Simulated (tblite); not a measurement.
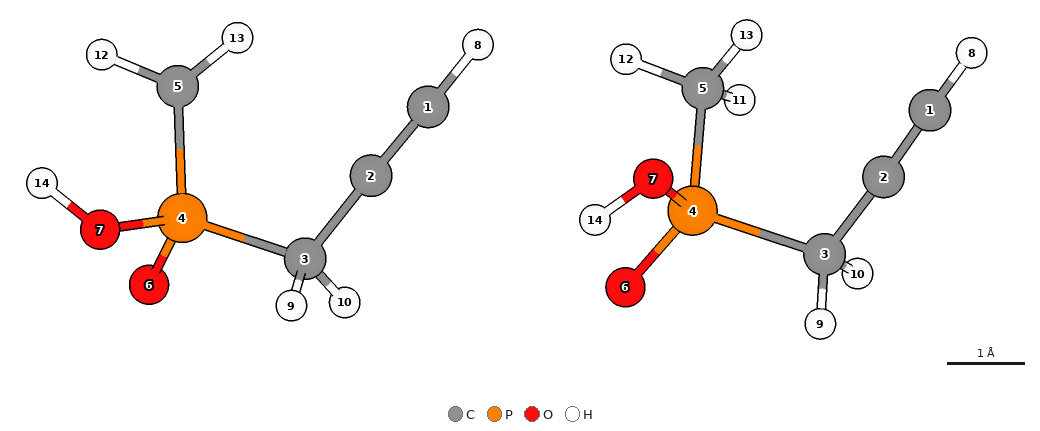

Two geometries of C4H7O2P, drawn at one scale. One is the start of a relaxation, the other its converged end. The picture is a ball-and-stick view, seen at a tilt.

Computed with tblite, GFN2-xTB geometry optimisation, gas phase. 

> Which geometry has the lower energy?

The right one is the relaxed one. The largest move after the best rigid fit is that of H14, 0.86 Å. By element the largest moves are H 0.86 Å, O 0.84 Å, C 0.36 Å, P 0.17 Å. Near-neighbour distances that change, for instance: P4–O7 1.684 → 1.614 Å, C3–P4 1.790 → 1.846 Å, C3–H9 1.129 → 1.094 Å, C1–H8 1.081 → 1.049 Å. Bond angles that change, for instance: C3–P4–C5 114.3° → 106.1°, C5–P4–O6 108.7° → 116.6°, C3–P4–O6 109.0° → 114.4°. Among other motions, groups turn about P4–O7 by about 90°, P4–C5 by about 40°, C3–P4 by about 40°. Over 126 geometry steps the energy falls by 58.3 kJ/mol.

Timing: the GFN2-xTB geometry optimisation behind this (14 atoms in its input) took 0.72 s (wall time) on one thread of Arm Neoverse V1, with a peak memory of 0.18 GiB. The host was shared with other jobs.
